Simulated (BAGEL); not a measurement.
# GaH2SBr (SMILES [SH][GaH][Br]): HF/6-31G(d) (density fitting with qzvpp-jkfit, spherical functions)

What is the vertical ionisation energy of GaH2SBr at HF/6-31G* (density fitting with qzvpp-jkfit, spherical functions)? 

Program for the calculation: BAGEL 1.2.2.

2 further runs of the same task are left out: 1 that didn't finish, 1 set aside as unsound or not needed.

### 1 Starting point

GaH2SBr: 5 atoms, total charge 0, spin state singlet. As SMILES, `[SH][GaH][Br]`. Geometry: a GFN2-xTB relaxation, a rough one for these elements and not checked as a minimum. This is one conformer, not always the lowest.

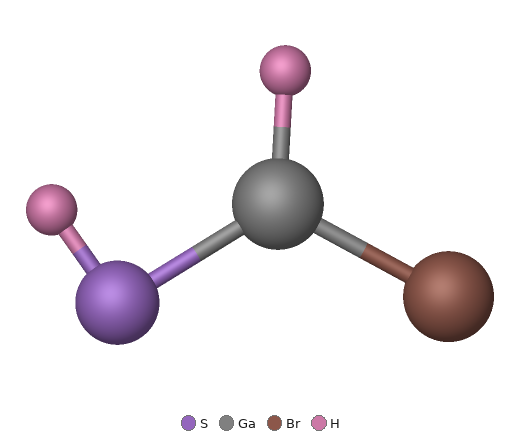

Viewed from a chosen angle; sulfur purple, gallium grey, bromine brown, hydrogen pink.

### 2 The energy at HF/6-31G(d) (density fitting with qzvpp-jkfit, spherical functions)

Contents of input.json:

```json
{ "bagel": [

{
  "title": "molecule",
  "basis": "6-31gs.json",
  "df_basis": "qzvpp-jkfit",
  "angstrom": true,
  "geometry": [
    { "atom": "S", "xyz": [   -1.599360,   -0.436790,   -0.485620 ] },
    { "atom": "Ga", "xyz": [    0.473260,   -0.029060,    0.196350 ] },
    { "atom": "Br", "xyz": [    1.765040,   -1.724230,    1.004850 ] },
    { "atom": "H", "xyz": [   -1.797130,    0.816140,   -0.894170 ] },
    { "atom": "H", "xyz": [    1.158200,    1.373940,    0.178590 ] }
  ]
},
{ "title": "hf" },
{ "title": "print", "file": "orbitals.molden", "orbitals": true }

]}
```

The basis set 6-31G* is read from a file made from the Basis Set Exchange's data (not shown).

The run is started by

```
$ BAGEL_NUM_THREADS=1 BAGEL input.json > input.out
```

What it wrote:

```text
* using 1 threads per process

  ===============================================================
  ===============================================================

  *** Geometry ***

  { "atom" : "S", "xyz" : [     -3.022352,     -0.825413,     -0.917689 ] },
  { "atom" : "Ga", "xyz" : [      0.894332,     -0.054915,      0.371048 ] },
  { "atom" : "Br", "xyz" : [      3.335442,     -3.258322,      1.898891 ] },
  { "atom" : "H", "xyz" : [     -3.396084,      1.542281,     -1.689736 ] },
  { "atom" : "H", "xyz" : [      2.188681,      2.596370,      0.337486 ] },

  Number of auxiliary basis functions:      696

  Since a DF basis is specified, we compute 2- and 3-index integrals:
    o Being stored without compression. Storage requirement is 0.041 GB

  Number of basis functions:       86
  Number of electrons      :       84

    * METHOD: MOLECULE                             0.60

  *** RHF ***

  === Nuclear Repulsion ===
   481.4177893980

      * DIIS with orbital gradients will be used.

  === RHF iteration (6-31gs.json) ===
      0      -4893.75424573          0.00922703           0.25
      1      -4893.81853839          0.00554033           0.24
      2      -4893.83451888          0.00099433           0.24
      3      -4893.83547720          0.00034171           0.24
      4      -4893.83559279          0.00007430           0.24
      5      -4893.83559744          0.00001930           0.24
      6      -4893.83559797          0.00000654           0.24
      7      -4893.83559806          0.00000172           0.24
      8      -4893.83559807          0.00000054           0.24
      9      -4893.83559807          0.00000025           0.24
     10      -4893.83559807          0.00000008           0.24
     11      -4893.83559807          0.00000002           0.24
     12      -4893.83559807          0.00000001           0.24
    * SCF iteration converged.

    * Permanent dipole moment:
           (    0.126781,    -0.950066,     0.259769) a.u.

    * METHOD: HF                                   3.63

    * METHOD: PRINT                                0.01

  ===============================================================
```

Run time: 4.5 s. Hardware: 1 thread of Arm Neoverse V2, shared host; peak memory 0.19 GiB.

### 3 The doublet cation at the same level

Contents of hf.json:

```json
{ "bagel": [

{
  "title": "molecule",
  "basis": "6-31gs.json",
  "df_basis": "qzvpp-jkfit",
  "angstrom": true,
  "geometry": [
    { "atom": "S", "xyz": [   -1.599360,   -0.436790,   -0.485620 ] },
    { "atom": "Ga", "xyz": [    0.473260,   -0.029060,    0.196350 ] },
    { "atom": "Br", "xyz": [    1.765040,   -1.724230,    1.004850 ] },
    { "atom": "H", "xyz": [   -1.797130,    0.816140,   -0.894170 ] },
    { "atom": "H", "xyz": [    1.158200,    1.373940,    0.178590 ] }
  ]
},
{
  "title": "uhf",
  "charge": 1,
  "nopen": 1
},
{
  "title": "print",
  "file": "orbitals.molden",
  "orbitals": true
}

]}
```

The basis set 6-31G* is read from a file made from the Basis Set Exchange's data (not shown).

The run is started by

```
$ BAGEL_NUM_THREADS=1 BAGEL hf.json > hf.out
```

What it wrote:

```text
* using 1 threads per process

  ===============================================================
  ===============================================================

  *** Geometry ***

  { "atom" : "S", "xyz" : [     -3.022352,     -0.825413,     -0.917689 ] },
  { "atom" : "Ga", "xyz" : [      0.894332,     -0.054915,      0.371048 ] },
  { "atom" : "Br", "xyz" : [      3.335442,     -3.258322,      1.898891 ] },
  { "atom" : "H", "xyz" : [     -3.396084,      1.542281,     -1.689736 ] },
  { "atom" : "H", "xyz" : [      2.188681,      2.596370,      0.337486 ] },

  Number of auxiliary basis functions:      696

  Since a DF basis is specified, we compute 2- and 3-index integrals:
    o Being stored without compression. Storage requirement is 0.041 GB

  Number of basis functions:       86
  Number of electrons      :       84

    * METHOD: MOLECULE                             0.59

  *** Open-shell HF ***

  === Nuclear Repulsion ===
   481.4177893980

      * DIIS with orbital gradients will be used.

  === UHF iteration (6-31gs.json) ===
      0      -4893.36605937          0.02137284           0.48
      1      -4893.46968414          0.01227594           0.48
      2      -4893.48697772          0.00856356           0.48
      3      -4893.49472506          0.00090519           0.48
      4      -4893.49518571          0.00042239           0.48
      5      -4893.49536700          0.00020730           0.48
      6      -4893.49543054          0.00015801           0.48
      7      -4893.49549024          0.00012667           0.48
      8      -4893.49556986          0.00007408           0.47
      9      -4893.49559558          0.00004060           0.48
     10      -4893.49560328          0.00002010           0.48
     11      -4893.49560467          0.00000883           0.48
     12      -4893.49560503          0.00000460           0.48
     13      -4893.49560513          0.00000249           0.48
     14      -4893.49560515          0.00000133           0.48
     15      -4893.49560516          0.00000080           0.47
     16      -4893.49560516          0.00000065           0.48
     17      -4893.49560516          0.00000055           0.48
     18      -4893.49560516          0.00000037           0.48
     19      -4893.49560516          0.00000022           0.48
     20      -4893.49560516          0.00000014           0.48
     21      -4893.49560516          0.00000009           0.48
     22      -4893.49560516          0.00000005           0.48
     23      -4893.49560516          0.00000002           0.48
     24      -4893.49560516          0.00000002           0.48
     25      -4893.49560516          0.00000001           0.48
     26      -4893.49560516          0.00000001           0.48
    * SCF iteration converged.

    * S^2 (UHF) is 0.7602

    * Permanent dipole moment:
           (    2.866717,    -1.674301,     1.421130) a.u.

    * METHOD: UHF                                 13.41

    * METHOD: PRINT                                0.01

  ===============================================================
```

Run time: 14 s. Hardware: 1 thread of Arm Neoverse V2, shared host; peak memory 0.2 GiB.

### 4 Summary of results

At HF/6-31G* (density fitting with qzvpp-jkfit, spherical functions):

```
                                          quantity           value
                     singlet GaH2SBr: total energy  -4893.83560 Eh
                    singlet GaH2SBr: dipole moment          2.52 D
                      singlet GaH2SBr: HOMO energy       -10.74 eV
                      singlet GaH2SBr: LUMO energy         1.16 eV
                    singlet GaH2SBr: HOMO–LUMO gap        11.90 eV
                      doublet cation: total energy  -4893.49561 Eh
                              doublet cation: ⟨S²⟩           0.760
vertical ionisation energy (to the doublet cation)        9.252 eV
```

In words: The vertical ionisation energy comes to 9.25 eV (213 kcal/mol). −ε(HOMO) before ionisation, 10.74 eV, is 1.49 eV above this ionisation energy.
